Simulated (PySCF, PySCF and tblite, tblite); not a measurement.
# C8H11NO: telling isomers apart by computed NMR, part 3 of 4

PySCF and tblite. Atoms count from 0. Earlier steps stand in the parts before.

## 11. Shieldings, isomer B, conformer 2: WP04/6-31G*

The job: settings as JSON, then the geometry in Å.

```
{"job": {"xc": "WP04", "basis": "6-31G*", "kind": "nmr", "pop": false}, "charge": 0, "multiplicity": 1}
C      2.751805    -0.088366    -0.835500
O      1.670666    -0.734293    -0.209759
C      0.431713    -0.158092    -0.499415
C      0.004138     1.044195     0.379637
C     -1.375151     1.360335    -0.196136
C     -1.945095    -0.074261    -0.288552
C     -0.734787    -0.849842     0.255908
C     -0.835695    -2.269146     0.335798
N     -0.932130    -3.407668     0.402021
C     -0.324428     0.013870     1.470272
H      3.639759    -0.659772    -0.574615
H      2.865744     0.943487    -0.485095
H      2.629700    -0.079778    -1.925538
H      0.304459    -0.040039    -1.585565
H      0.674741     1.876719     0.569950
H     -1.312251     1.845133    -1.170205
H     -1.957343     1.996025     0.469728
H     -2.825022    -0.220596     0.336549
H     -2.191045    -0.368265    -1.308525
H     -1.106055     0.261822     2.184644
H      0.557358    -0.374526     1.970964
```

Standard output:

```text
coarse grid: 17656 points
cycle   1  E = -451.7416613684  dE =  1.472e+00  |g| = 9.941e-01  |ddm| = 4.598e+00
cycle   2  E = -451.2770121584  dE =  4.646e-01  |g| = 1.768e+00  |ddm| = 2.962e+00
cycle   3  E = -451.9190544776  dE = -6.420e-01  |g| = 4.251e-01  |ddm| = 2.182e+00
cycle   4  E = -451.9586483108  dE = -3.959e-02  |g| = 1.284e-01  |ddm| = 4.626e-01
cycle   5  E = -451.9617478929  dE = -3.100e-03  |g| = 4.545e-02  |ddm| = 1.562e-01
cycle   6  E = -451.9621561262  dE = -4.082e-04  |g| = 1.228e-02  |ddm| = 4.921e-02
cycle   7  E = -451.9621893361  dE = -3.321e-05  |g| = 2.417e-03  |ddm| = 1.573e-02
cycle   8  E = -451.9621908114  dE = -1.475e-06  |g| = 6.081e-04  |ddm| = 3.400e-03
final grid: 170960 points
cycle   9  E = -451.8538905614  dE = -7.528e-05  |g| = 1.097e-02  |ddm| = 5.250e-02
cycle  10  E = -451.8538576369  dE =  3.292e-05  |g| = 1.637e-02  |ddm| = 2.600e-02
cycle  11  E = -451.8539178044  dE = -6.017e-05  |g| = 4.262e-03  |ddm| = 1.734e-02
cycle  12  E = -451.8539215202  dE = -3.716e-06  |g| = 1.197e-03  |ddm| = 4.401e-03
cycle  13  E = -451.8539218202  dE = -3.000e-07  |g| = 2.793e-04  |ddm| = 1.261e-03
cycle  14  E = -451.8539218354  dE = -1.523e-08  |g| = 7.301e-05  |ddm| = 3.287e-04
cycle  15  E = -451.8539218365  dE = -1.067e-09  |g| = 2.201e-05  |ddm| = 9.233e-05
cycle  16  E = -451.8539218366  dE = -1.155e-10  |g| = 5.556e-06  |ddm| = 2.366e-05
converged SCF energy = -451.8539218366

GIAO shielding tensors (ppm)
atom      isotropic    diamagn.    paramagn.     s11        s22        s33       span
  0 C      130.229     244.815    -114.586    102.069    108.845    179.775     77.706
  1 O      294.951     392.926     -97.975    273.072    280.013    331.768     58.697
  2 C       97.165     247.838    -150.673     81.064     82.384    128.048     46.983
  3 C      143.886     249.644    -105.757    133.734    141.208    156.718     22.984
  4 C      159.419     250.058     -90.639    153.535    155.415    169.308     15.773
  5 C      153.885     249.314     -95.429    142.086    148.877    170.691     28.605
  6 C      145.280     249.541    -104.261    131.750    139.603    164.488     32.738
  7 C       85.835     257.450    -171.615    -20.757    -14.858    293.119    313.876
  8 N        5.510     345.472    -339.962   -142.456   -133.788    292.775    435.231
  9 C      145.258     253.880    -108.622    132.404    148.132    155.238     22.834
 10 H       29.003      28.635       0.368     25.190     26.701     35.118      9.928
 11 H       29.407      29.894      -0.487     25.338     27.774     35.107      9.769
 12 H       29.537      29.224       0.313     26.116     27.133     35.361      9.245
 13 H       29.069      33.263      -4.195     24.726     30.417     32.064      7.338
 14 H       30.382      31.725      -1.344     26.292     28.745     36.108      9.816
 15 H       31.104      30.928       0.176     27.699     28.298     37.314      9.616
 16 H       30.980      30.058       0.922     27.114     28.273     37.554     10.440
 17 H       30.754      29.574       1.181     27.003     28.665     36.595      9.592
 18 H       30.732      30.396       0.335     27.274     28.727     36.194      8.920
 19 H       31.064      31.633      -0.569     27.443     28.674     37.075      9.632
 20 H       29.824      31.961      -2.137     26.053     29.798     33.621      7.568
```

Wall time 23 s (1 thread of Arm Neoverse V2, shared host); peak memory 0.8 GiB.

This run: HOMO -8.56 eV, LUMO -1.09 eV; dipole 5.41 D.

## 12. Single-point energy, isomer B, conformer 2: PBE0/def2-SVP

Changed since step 11:

```diff
@@ -1,2 +1,2 @@
-{"job": {"xc": "WP04", "basis": "6-31G*", "kind": "nmr", "pop": false}, "charge": 0, "multiplicity": 1}
+{"job": {"xc": "PBE0", "basis": "def2-SVP", "kind": "sp"}, "charge": 0, "multiplicity": 1}
 C      2.751805    -0.088366    -0.835500
```

Standard output:

```text
coarse grid: 17656 points
cycle   1  E = -440.3880378204  dE =  1.613e+00  |g| = 6.372e-01  |ddm| = 5.231e+00
cycle   2  E = -440.2235156061  dE =  1.645e-01  |g| = 1.101e+00  |ddm| = 2.273e+00
cycle   3  E = -440.4693334909  dE = -2.458e-01  |g| = 2.051e-01  |ddm| = 1.481e+00
cycle   4  E = -440.4777831574  dE = -8.450e-03  |g| = 7.583e-02  |ddm| = 2.700e-01
cycle   5  E = -440.4789210291  dE = -1.138e-03  |g| = 1.737e-02  |ddm| = 9.230e-02
cycle   6  E = -440.4789822298  dE = -6.120e-05  |g| = 5.396e-03  |ddm| = 2.828e-02
cycle   7  E = -440.4789884859  dE = -6.256e-06  |g| = 1.034e-03  |ddm| = 1.061e-02
final grid: 170960 points
cycle   8  E = -440.5491127141  dE = -4.843e-05  |g| = 1.161e-02  |ddm| = 7.896e-02
cycle   9  E = -440.5490834996  dE =  2.921e-05  |g| = 1.674e-02  |ddm| = 3.660e-02
cycle  10  E = -440.5491427087  dE = -5.921e-05  |g| = 1.535e-03  |ddm| = 2.410e-02
cycle  11  E = -440.5491431691  dE = -4.604e-07  |g| = 6.083e-04  |ddm| = 2.547e-03
cycle  12  E = -440.5491432377  dE = -6.860e-08  |g| = 2.271e-04  |ddm| = 7.265e-04
cycle  13  E = -440.5491432487  dE = -1.099e-08  |g| = 5.058e-05  |ddm| = 3.022e-04
cycle  14  E = -440.5491432492  dE = -5.415e-10  |g| = 1.324e-05  |ddm| = 9.638e-05
converged SCF energy = -440.5491432492
```

It took 14 s on 1 thread of Arm Neoverse V2, shared host; peak memory 0.68 GiB.

In short: HOMO -7.58 eV, LUMO 0.88 eV; dipole 5.24 D.

## 13. The ensemble, isomer B: properties at WP04/6-31G*

The job: settings as JSON, then the geometry in Å.

```
{"job": {"study": "conf", "smiles": "CO[C@@H]1[C@H]2CC[C@]1(C#N)C2", "search": {"seed": 5451, "n_embed": 60, "ff_keep": 14, "window": 2.5, "nmax": 6, "temps": [250, 298.15, 350], "t_ref": 298.15, "order": 0.0005}, "level": {"nmr": {"xc": "WP04", "basis": "6-31G*"}, "sp": {"xc": "PBE0", "basis": "def2-SVP"}}, "kind": "conf"}, "charge": 0, "multiplicity": 1}
C      2.734051    -0.015621     0.543512
O      1.755292     0.659630    -0.213112
C      0.606883    -0.088505    -0.452567
C     -0.468624     0.711026    -1.212268
C     -1.557240    -0.342513    -1.408241
C     -1.574520    -0.951955     0.012655
C     -0.491545    -0.078942     0.667225
C     -0.196164    -0.322697     2.036794
N      0.039811    -0.524587     3.140098
C     -0.851542     1.328437     0.140991
H      3.583338     0.660352     0.614454
H      3.043661    -0.943292     0.046979
H      2.370461    -0.253994     1.548077
H      0.862960    -1.084573    -0.842136
H     -0.193257     1.329189    -2.059713
H     -1.290415    -1.073343    -2.170815
H     -2.511809     0.107360    -1.677103
H     -2.535853    -0.834745     0.511814
H     -1.305159    -2.008184     0.024343
H     -1.879704     1.655314     0.277996
H     -0.149547     2.088585     0.470547
```

Standard output:

```text
conformer  sym    E(xTB)   E(DFT)   G(298.15 K)  weight  dipole/D
    1     C1      0.000    0.000    0.000   0.8264    3.507
    2     C1      1.615    1.134    0.925   0.1736    5.237

mean shielding (ppm) by class
class atoms           250 K   298.15 K      350 K
  0 C  0            130.488    130.476    130.464
  1 O  1            291.642      291.8    291.944
  2 C  2             96.988     96.996     97.004
  3 C  3            141.139     141.27     141.39
  4 C  4            159.538    159.532    159.527
  5 C  5            153.563    153.578    153.592
  6 C  6            147.492    147.386     147.29
  7 C  7             83.567     83.676     83.774
  8 N  8              5.341      5.349      5.357
  9 C  9            145.251    145.252    145.252
 10 H  10,11,12      29.055     29.067     29.079
 11 H  13            28.981     28.986     28.989
 12 H  14             30.48     30.476     30.471
 13 H  15            31.022     31.026     31.029
 14 H  16            31.041     31.038     31.035
 15 H  17            30.731     30.732     30.733
 16 H  18             30.77     30.768     30.766
 17 H  19            31.064     31.064     31.064
 18 H  20            29.777      29.78     29.782
```

The search (ETKDG and KDG, MMFF94s, GFN2-xTB) embedded 60 structures, kept 2 distinct ones after the force field and 2 after xTB; 2 were carried on (window 2.5 kcal/mol at the search's own energies). Energies: PBE0/def2-SVP with D3(BJ).

The conformers at 298 K:

| no. | group | mirror pair | ΔE xTB | ΔE DFT | ΔG | weight (%) | μ (D) | C0–O1–C2–C3 (°) | A, B, C (GHz) |
| --- | --- | --- | --- | --- | --- | --- | --- | --- | --- |
| 1 | C1 | no | 0.00 | 0.00 | 0.00 | 82.6 | 3.51 | 177 | 1.80, 1.42, 0.97 |
| 2 | C1 | no | 1.61 | 1.13 | 0.93 | 17.4 | 5.24 | -85 | 1.70, 1.40, 0.91 |

Energies in kcal/mol. ΔG holds xTB vibrations and rotation, symmetry numbers and mirror pairs.

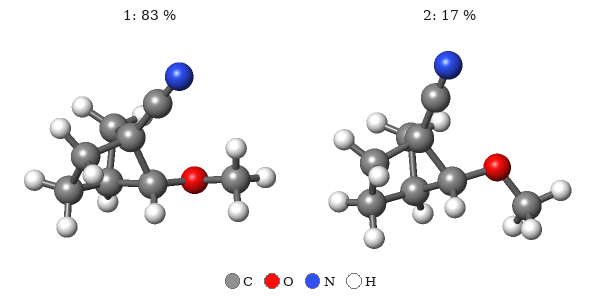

The conformers with their weights.

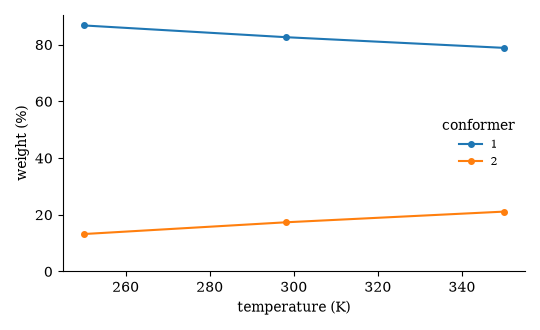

Weights against temperature.

Other ways of weighting, at the same temperature:

```
                                  scheme    1   2  mean μ (D)
                         DFT free energy   83  17        3.81
            DFT energy, symmetry counted   87  13        3.73
                        DFT energy alone   87  13        3.73
            xTB energy, symmetry counted   94   6        3.61
                         xTB free energy   91   9        3.65
                   lowest conformer only  100   0        3.51
                           equal weights   50  50        4.37
conformers found from three starts alone  100   0        3.51
```

Shifts against references run at the same level ($^{15}$N NH3 248.4, $^{17}$O H2O 314.5, $^{1}$H TMS 32.67, $^{13}$C TMS 186.1 ppm of shielding), by class of atoms, at 298 K:

```csv
atoms,environment,no. 1,no. 2,average
C7,nitrile carbon,102.9,100.3,102.4
C2,sp3 CH bonded to O,89.1,88.9,89.1
C0,methyl carbon bonded to O,55.6,55.9,55.6
C3,sp3 CH in a ring,45.4,42.2,44.8
C9,sp3 CH2 in a ring,40.8,40.8,40.8
C6,quaternary sp3 carbon α to a nitrile,38.3,40.8,38.7
C5,sp3 CH2 in a ring,32.6,32.2,32.5
C4,sp3 CH2 in a ring,26.5,26.7,26.6
H13,hydrogen on an sp3 CH bonded to O,3.70,3.60,3.68
"H10, H11, H12",hydrogen on a methyl carbon bonded to O,3.65,3.35,3.60
H20,hydrogen on an sp3 CH2 in a ring,2.90,2.84,2.89
H14,hydrogen on an sp3 CH in a ring,2.17,2.29,2.19
H17,hydrogen on an sp3 CH2 in a ring,1.94,1.91,1.94
H18,hydrogen on an sp3 CH2 in a ring,1.89,1.94,1.90
H15,hydrogen on an sp3 CH2 in a ring,1.66,1.56,1.64
H16,hydrogen on an sp3 CH2 in a ring,1.62,1.69,1.63
H19,hydrogen on an sp3 CH2 in a ring,1.60,1.60,1.60
O1,ether oxygen,23.3,19.5,22.7
N8,nitrile nitrogen,243.1,242.9,243.1
```

Effective distances for nuclear Overhauser effects, ⟨r⁻⁶⟩^(−1/6) over all pairs of two classes (Å): H15···H16 1.77; H17···H18 1.77; H19···H20 1.79; H16···H17 2.38; H15···H18 2.39; H13···H18 2.51; H13···H15 2.53; H16···H19 2.57.

## 14. Shieldings, isomer B, conformer 1: BP86/6-31G*

The job: settings as JSON, then the geometry in Å.

```
{"job": {"xc": "BP86", "basis": "6-31G*", "kind": "nmr", "pop": false}, "charge": 0, "multiplicity": 1}
C      2.734051    -0.015621     0.543512
O      1.755292     0.659630    -0.213112
C      0.606883    -0.088505    -0.452567
C     -0.468624     0.711026    -1.212268
C     -1.557240    -0.342513    -1.408241
C     -1.574520    -0.951955     0.012655
C     -0.491545    -0.078942     0.667225
C     -0.196164    -0.322697     2.036794
N      0.039811    -0.524587     3.140098
C     -0.851542     1.328437     0.140991
H      3.583338     0.660352     0.614454
H      3.043661    -0.943292     0.046979
H      2.370461    -0.253994     1.548077
H      0.862960    -1.084573    -0.842136
H     -0.193257     1.329189    -2.059713
H     -1.290415    -1.073343    -2.170815
H     -2.511809     0.107360    -1.677103
H     -2.535853    -0.834745     0.511814
H     -1.305159    -2.008184     0.024343
H     -1.879704     1.655314     0.277996
H     -0.149547     2.088585     0.470547
```

Standard output:

```text
coarse grid: 17656 points
cycle   1  E = -441.3255669571  dE =  1.339e+00  |g| = 7.820e-01  |ddm| = 4.589e+00
cycle   2  E = -440.9334730154  dE =  3.921e-01  |g| = 1.563e+00  |ddm| = 2.845e+00
cycle   3  E = -441.4258907959  dE = -4.924e-01  |g| = 4.210e-01  |ddm| = 2.104e+00
cycle   4  E = -441.4638305983  dE = -3.794e-02  |g| = 1.344e-01  |ddm| = 4.820e-01
cycle   5  E = -441.4674961450  dE = -3.666e-03  |g| = 4.496e-02  |ddm| = 1.857e-01
cycle   6  E = -441.4678937193  dE = -3.976e-04  |g| = 1.331e-02  |ddm| = 5.691e-02
cycle   7  E = -441.4679310258  dE = -3.731e-05  |g| = 3.360e-03  |ddm| = 1.824e-02
cycle   8  E = -441.4679338396  dE = -2.814e-06  |g| = 8.162e-04  |ddm| = 5.075e-03
final grid: 170960 points
cycle   9  E = -441.3586118263  dE = -7.219e-05  |g| = 1.124e-02  |ddm| = 5.398e-02
cycle  10  E = -441.3585499973  dE =  6.183e-05  |g| = 2.030e-02  |ddm| = 3.039e-02
cycle  11  E = -441.3586385300  dE = -8.853e-05  |g| = 3.122e-03  |ddm| = 2.179e-02
cycle  12  E = -441.3586403209  dE = -1.791e-06  |g| = 1.339e-03  |ddm| = 4.292e-03
cycle  13  E = -441.3586406840  dE = -3.631e-07  |g| = 4.007e-04  |ddm| = 1.420e-03
cycle  14  E = -441.3586407197  dE = -3.567e-08  |g| = 6.407e-05  |ddm| = 4.646e-04
cycle  15  E = -441.3586407205  dE = -8.856e-10  |g| = 2.123e-05  |ddm| = 9.890e-05
converged SCF energy = -441.3586407205

GIAO shielding tensors (ppm)
atom      isotropic    diamagn.    paramagn.     s11        s22        s33       span
  0 C      135.409     246.378    -110.970    105.268    114.382    186.576     81.308
  1 O      293.617     388.213     -94.596    263.633    285.053    332.167     68.534
  2 C       99.803     245.576    -145.773     80.137     89.491    129.781     49.644
  3 C      146.354     248.048    -101.694    130.098    143.031    165.932     35.834
  4 C      166.241     249.322     -83.081    159.544    162.316    176.864     17.320
  5 C      159.700     248.618     -88.918    146.055    155.094    177.950     31.896
  6 C      154.844     249.513     -94.669    143.283    150.095    171.153     27.870
  7 C       86.214     254.564    -168.350    -18.158    -12.087    288.887    307.046
  8 N        7.686     347.834    -340.148   -131.280   -125.578    279.915    411.195
  9 C      150.400     252.173    -101.773    136.331    152.620    162.249     25.919
 10 H       28.555      29.122      -0.566     24.851     26.205     34.609      9.758
 11 H       28.995      29.428      -0.432     25.749     26.493     34.744      8.995
 12 H       27.700      30.268      -2.568     22.043     28.180     32.876     10.833
 13 H       28.435      32.056      -3.621     24.096     29.595     31.614      7.518
 14 H       30.131      30.226      -0.096     25.901     28.008     36.483     10.582
 15 H       30.567      30.216       0.351     26.840     27.817     37.044     10.204
 16 H       30.660      29.833       0.827     26.650     27.816     37.516     10.866
 17 H       30.331      29.907       0.424     26.411     28.314     36.268      9.857
 18 H       30.354      30.575      -0.221     26.788     28.472     35.801      9.014
 19 H       30.733      31.256      -0.523     26.957     28.295     36.948      9.990
 20 H       29.268      31.335      -2.067     25.400     29.444     32.961      7.561
```

It took 36 s on 1 thread of Arm Neoverse V2, shared host; peak memory 0.68 GiB.

Key values: HOMO -5.86 eV, LUMO -0.19 eV; dipole 3.56 D.

## 15. Single-point energy, isomer B, conformer 1: TPSS/def2-SVP

Changed since step 14:

```diff
@@ -1,2 +1,2 @@
-{"job": {"xc": "BP86", "basis": "6-31G*", "kind": "nmr", "pop": false}, "charge": 0, "multiplicity": 1}
+{"job": {"xc": "TPSS", "basis": "def2-SVP", "kind": "sp"}, "charge": 0, "multiplicity": 1}
 C      2.734051    -0.015621     0.543512
```

Standard output:

```text
coarse grid: 78936 points
cycle   1  E = -441.0189239344  dE =  1.217e+00  |g| = 7.361e-01  |ddm| = 5.323e+00
cycle   2  E = -440.6543594116  dE =  3.646e-01  |g| = 1.493e+00  |ddm| = 3.287e+00
cycle   3  E = -441.1042448692  dE = -4.499e-01  |g| = 3.795e-01  |ddm| = 2.444e+00
cycle   4  E = -441.1356457489  dE = -3.140e-02  |g| = 1.233e-01  |ddm| = 4.669e-01
cycle   5  E = -441.1386195734  dE = -2.974e-03  |g| = 4.214e-02  |ddm| = 1.937e-01
cycle   6  E = -441.1389825886  dE = -3.630e-04  |g| = 1.269e-02  |ddm| = 7.162e-02
cycle   7  E = -441.1390172455  dE = -3.466e-05  |g| = 2.844e-03  |ddm| = 2.577e-02
cycle   8  E = -441.1390193123  dE = -2.067e-06  |g| = 5.941e-04  |ddm| = 5.774e-03
final grid: 170960 points
cycle   9  E = -441.1390872414  dE = -6.649e-08  |g| = 9.301e-04  |ddm| = 9.102e-03
cycle  10  E = -441.1390868730  dE =  3.684e-07  |g| = 1.545e-03  |ddm| = 3.555e-03
cycle  11  E = -441.1390874318  dE = -5.587e-07  |g| = 3.382e-04  |ddm| = 2.219e-03
cycle  12  E = -441.1390874567  dE = -2.488e-08  |g| = 6.106e-05  |ddm| = 3.295e-04
cycle  13  E = -441.1390874576  dE = -8.848e-10  |g| = 1.084e-05  |ddm| = 9.650e-05
converged SCF energy = -441.1390874576
```

Run time: 38 s. Hardware: 1 thread of Arm Neoverse V2, shared host; peak memory 0.51 GiB.

Key values: HOMO -6.02 eV, LUMO -0.10 eV; dipole 3.48 D.

## 16. Shieldings, isomer B, conformer 2: BP86/6-31G*

The job: settings as JSON, then the geometry in Å.

```
{"job": {"xc": "BP86", "basis": "6-31G*", "kind": "nmr", "pop": false}, "charge": 0, "multiplicity": 1}
C      2.751805    -0.088366    -0.835500
O      1.670666    -0.734293    -0.209759
C      0.431713    -0.158092    -0.499415
C      0.004138     1.044195     0.379637
C     -1.375151     1.360335    -0.196136
C     -1.945095    -0.074261    -0.288552
C     -0.734787    -0.849842     0.255908
C     -0.835695    -2.269146     0.335798
N     -0.932130    -3.407668     0.402021
C     -0.324428     0.013870     1.470272
H      3.639759    -0.659772    -0.574615
H      2.865744     0.943487    -0.485095
H      2.629700    -0.079778    -1.925538
H      0.304459    -0.040039    -1.585565
H      0.674741     1.876719     0.569950
H     -1.312251     1.845133    -1.170205
H     -1.957343     1.996025     0.469728
H     -2.825022    -0.220596     0.336549
H     -2.191045    -0.368265    -1.308525
H     -1.106055     0.261822     2.184644
H      0.557358    -0.374526     1.970964
```

Standard output:

```text
coarse grid: 17656 points
cycle   1  E = -441.3239601476  dE =  1.341e+00  |g| = 7.828e-01  |ddm| = 4.600e+00
cycle   2  E = -440.9321809975  dE =  3.918e-01  |g| = 1.557e+00  |ddm| = 2.894e+00
cycle   3  E = -441.4259574260  dE = -4.938e-01  |g| = 4.217e-01  |ddm| = 2.122e+00
cycle   4  E = -441.4640521876  dE = -3.809e-02  |g| = 1.324e-01  |ddm| = 4.756e-01
cycle   5  E = -441.4675532576  dE = -3.501e-03  |g| = 4.448e-02  |ddm| = 1.784e-01
cycle   6  E = -441.4679270103  dE = -3.738e-04  |g| = 1.357e-02  |ddm| = 5.378e-02
cycle   7  E = -441.4679662803  dE = -3.927e-05  |g| = 3.287e-03  |ddm| = 1.964e-02
cycle   8  E = -441.4679690943  dE = -2.814e-06  |g| = 8.120e-04  |ddm| = 5.156e-03
final grid: 170960 points
cycle   9  E = -441.3568309530  dE = -6.940e-05  |g| = 1.054e-02  |ddm| = 5.388e-02
cycle  10  E = -441.3567787457  dE =  5.221e-05  |g| = 1.870e-02  |ddm| = 2.689e-02
cycle  11  E = -441.3568543252  dE = -7.558e-05  |g| = 3.151e-03  |ddm| = 1.945e-02
cycle  12  E = -441.3568561211  dE = -1.796e-06  |g| = 1.328e-03  |ddm| = 4.318e-03
cycle  13  E = -441.3568565161  dE = -3.950e-07  |g| = 3.773e-04  |ddm| = 1.422e-03
cycle  14  E = -441.3568565045  dE =  1.157e-08  |g| = 5.398e-05  |ddm| = 4.316e-04
cycle  15  E = -441.3568565051  dE = -6.216e-10  |g| = 1.681e-05  |ddm| = 7.666e-05
converged SCF energy = -441.3568565051

GIAO shielding tensors (ppm)
atom      isotropic    diamagn.    paramagn.     s11        s22        s33       span
  0 C      135.063     244.963    -109.900    104.863    112.806    187.521     82.658
  1 O      298.365     388.807     -90.442    271.112    281.405    342.578     71.466
  2 C       99.878     245.660    -145.781     81.071     86.763    131.800     50.729
  3 C      150.538     247.700     -97.163    138.585    148.583    164.445     25.861
  4 C      166.197     249.183     -82.986    159.583    162.280    176.729     17.146
  5 C      160.017     248.389     -88.372    147.736    154.362    177.952     30.216
  6 C      151.548     250.186     -98.638    136.324    146.119    172.201     35.877
  7 C       89.093     253.959    -164.866    -14.864     -8.657    290.800    305.663
  8 N        7.680     347.443    -339.764   -137.715   -126.952    287.705    425.420
  9 C      150.382     252.219    -101.838    136.140    153.683    161.321     25.180
 10 H       28.418      28.791      -0.373     24.562     26.053     34.640     10.077
 11 H       28.832      29.425      -0.592     24.654     27.040     34.804     10.150
 12 H       29.012      28.926       0.086     25.484     26.480     35.072      9.587
 13 H       28.571      32.096      -3.525     24.343     29.841     31.530      7.187
 14 H       29.927      30.918      -0.991     25.680     28.215     35.885     10.206
 15 H       30.686      30.507       0.180     27.051     27.893     37.116     10.065
 16 H       30.557      29.990       0.568     26.460     27.847     37.365     10.904
 17 H       30.373      29.645       0.728     26.434     28.289     36.397      9.963
 18 H       30.298      30.108       0.190     26.693     28.309     35.893      9.200
 19 H       30.734      31.332      -0.598     27.034     28.189     36.978      9.945
 20 H       29.341      31.451      -2.110     25.443     29.485     33.095      7.653
```

It took 35 s on 1 thread of Arm Neoverse V2, shared host; peak memory 0.7 GiB.

In short: HOMO -5.94 eV, LUMO -0.06 eV; dipole 5.12 D.

(Part 3 of 4 ends here.)
